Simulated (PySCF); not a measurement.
**Si₂H₆O₇ (charge +1): single-point calculation**

- system: Si₂H₆O₇, charge +1, multiplicity 2
- method: wB97X/def2-SVP, UKS (PySCF 2.14.0)

The geometry is that of the parent species in another charge or spin state. The geometry comes from this level: PBE0-D4/def2-TZVP.

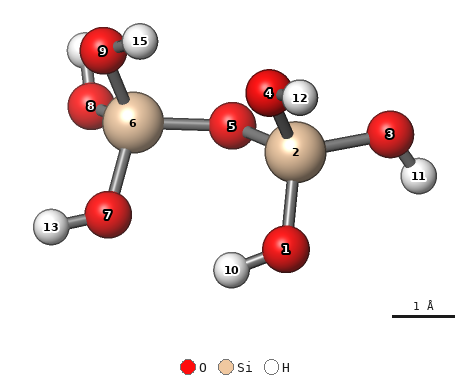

*The structure (ball-and-stick view, seen at a tilt; atoms are numbered from 1 in the order of the input).*

Input file (job.py):
```python
from pyscf import gto, dft

system = gto.M(
    atom='''
O     -2.131876     1.887534    -3.258341
Si    -1.614072    -0.914457    -2.090094
O     -1.978203    -2.966757    -4.336411
O     -3.517517    -1.664962     0.237444
O      1.169268    -1.011022    -0.784142
Si     2.140285     0.459392     1.737093
O      1.479712     3.425431     1.128677
O      5.159481     0.217507     2.202306
O      0.695797    -0.645908     4.222234
H     -1.333334     3.236194    -2.332716
H     -1.442428    -2.466546    -5.992133
H     -5.288550    -1.758409    -0.126271
H      1.934248     4.657173     2.375159
H      5.729272    -1.237638     3.116933
H     -1.002065    -1.217588     3.900262
''',
    charge=1,
    spin=1,
    basis='def2-svp',
    unit='bohr',
    max_memory=1860,
    verbose=3,
)

mf = dft.UKS(system, xc='wb97x')
mf.grids.level = 5
mf.conv_tol = 1e-10
mf.kernel()
if not mf.converged:
    mf = mf.newton().run(mf.mo_coeff, mf.mo_occ)

e_tot = mf.e_tot
print('E(%s) = %.9f' % ('WB97X', e_tot))
```

Run on 1 thread of Arm Neoverse V1, 112 GiB of memory available, shared host.

Launch command:
```bash
OMP_NUM_THREADS=1 python job.py
```

Log:
```
WARN: HOMO -0.474141875140521 >= LUMO -0.474141875140521

converged SCF energy = -1108.41151767736  <S^2> = 0.75798018  2S+1 = 2.0079643
E(WB97X) = -1108.411517677
```

Results in brief:

| quantity | value |
| --- | --- |
| outcome | converged |
| total energy | −1108.411518 hartree |
| basis functions | 164 |
| ⟨S²⟩ | 0.758 |
| wall time | 10 min |
| peak memory | 1.3 GiB |

Further notes kept with the run: dipole of an ion depends on the origin.
